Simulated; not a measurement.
**VMoO4: density, localisation and related maps**

```yaml
crystal:
  lattice:
    - [4.70554, 0.00000, 0.00000]
    - [0.20380, 0.11566, -4.88132]
    - [0.71942, 5.80065, 0.00000]
  atoms:
    - { symbol: Mo, position: [0.02109, 0.74599, 0.17346] }
    - { symbol: Mo, position: [0.97891, 0.25401, 0.82654] }
    - { symbol: V, position: [0.49560, 0.75440, 0.65960] }
    - { symbol: V, position: [0.50440, 0.24560, 0.34040] }
    - { symbol: O, position: [0.25100, 0.57400, 0.35430] }
    - { symbol: O, position: [0.74900, 0.42600, 0.64570] }
    - { symbol: O, position: [0.21700, 0.57000, 0.88250] }
    - { symbol: O, position: [0.78300, 0.43000, 0.11750] }
    - { symbol: O, position: [0.73400, 0.90400, 0.38030] }
    - { symbol: O, position: [0.26600, 0.09600, 0.61970] }
    - { symbol: O, position: [0.78300, 0.94700, 0.90750] }
    - { symbol: O, position: [0.21700, 0.05300, 0.09250] }
```

Space group P-1; built by placing these elements on a known structure type; not relaxed (largest force 1.9 eV/Å); computed pressure about 13 GPa in this cell; not the lowest SCF solution found, which lies 4 meV/atom lower; Hubbard U of 1.52 eV on Mo d and 5.09 eV on V d only; the program warned that a starting moment wasn't kept; spin-polarised.

These are results of DFT, PAW plane waves, PBE+U, not measurements.

In a PAW calculation such maps are meaningful between the atoms, not at the nuclei.

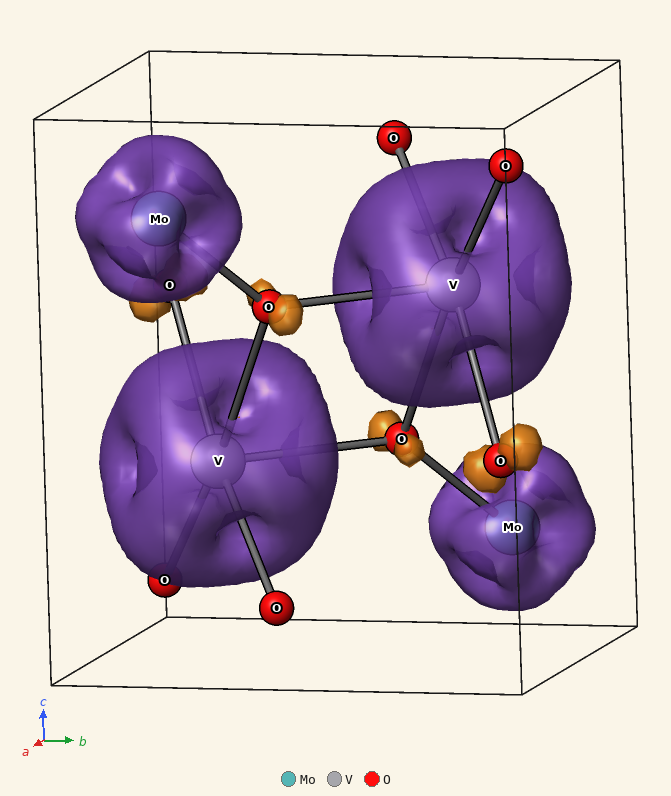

Figure 1. Isosurfaces of the magnetisation density (up minus down) at +0.06 (orange) and −0.06 e/Å³ (purple), seen slightly off an axis. Sticks mark near contacts.

**Describe the spin distribution.**

The largest spin moments sit on V: −2.0 μB (×2) in one cell of 12 atoms, with smaller moments on Mo (up to −0.16 μB): parallel main moments (a ferromagnetic arrangement) in this solution. The cell of the calculation (12 atoms) carries 6.0 μB of net spin moment.

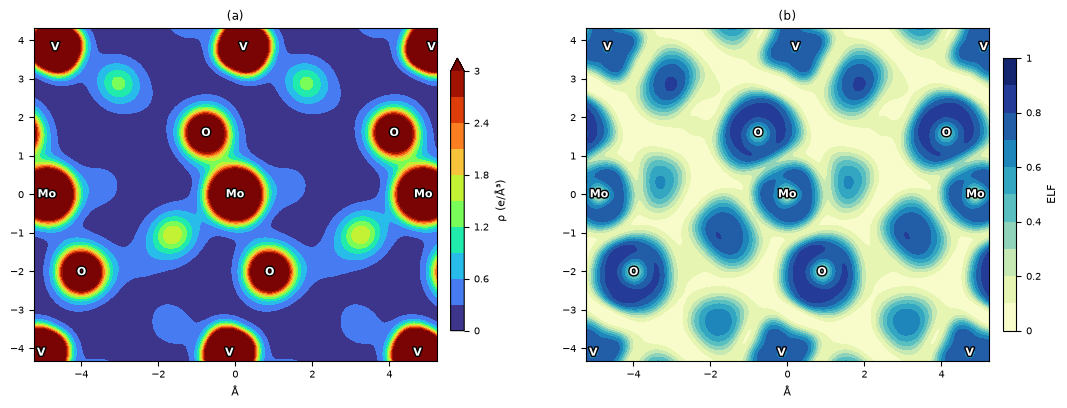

Figure 2. (a) valence charge density (pseudo); (b) electron localisation function on the (101̄) plane of the conventional cell.

**Interpret the plot.**

The plane passes through Mo, V and O nuclei.
Atoms just off the plane (O, 0.6 Å away) can leave unmarked features too.
Mo–O (1.77 Å): ρ is about 1.5 e/Å³ halfway; the ELF peaks at about 0.75 in the valence shell of O, 0.5 Å from its nucleus, and drops to about 0.30 between the two atoms.
Between the atoms the lowest density in this plane is 0.04 e/Å³.
The features right at Mo and V lie inside the PAW spheres, where the map follows smoothed inner orbitals and isn't to be read closely.

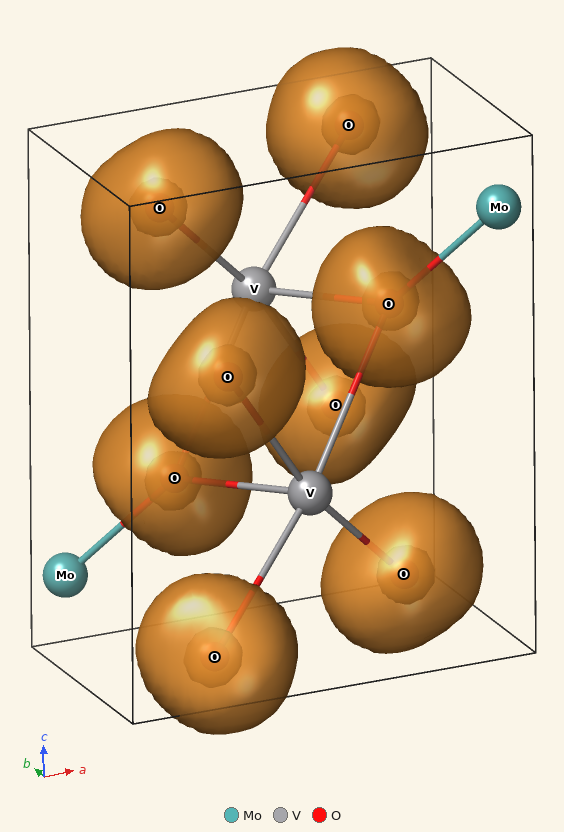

Figure 3. Isosurface of the ELF at 0.65 (orange), seen slightly off an axis. Core shells and regions of very low density are left out. Sticks mark near contacts.

**Describe the localisation domains.**

At this value the surface marks out eight regions wrapped around O (the valence shell of each), counted in one cell of 12 atoms. Any copies at cell faces, edges or corners count once.


 V–O (1.96 Å): the ELF peaks at about 0.85 in the valence shell of O, 0.6 Å from its nucleus, and is about 0.10 at the midpoint (no shared electron pair shows on this line).

**How much charge does the calculation move between the atoms?**

Electrons move from Mo and V towards O. Bader charges: Mo +2.69, V +1.67 and O −1.14 to −1.04 e.

The run behind this (12 atoms in its input) took 52 s (wall time) on 2 threads of Intel Xeon 6975P-C (Granite Rapids). Launch command: `dft run input.yaml --threads 2 --pin off --max-ram 5120MiB --backend cpu --events-out ev --progress --plain --runs-dir out`. The host was shared with other jobs. The program was a development build.
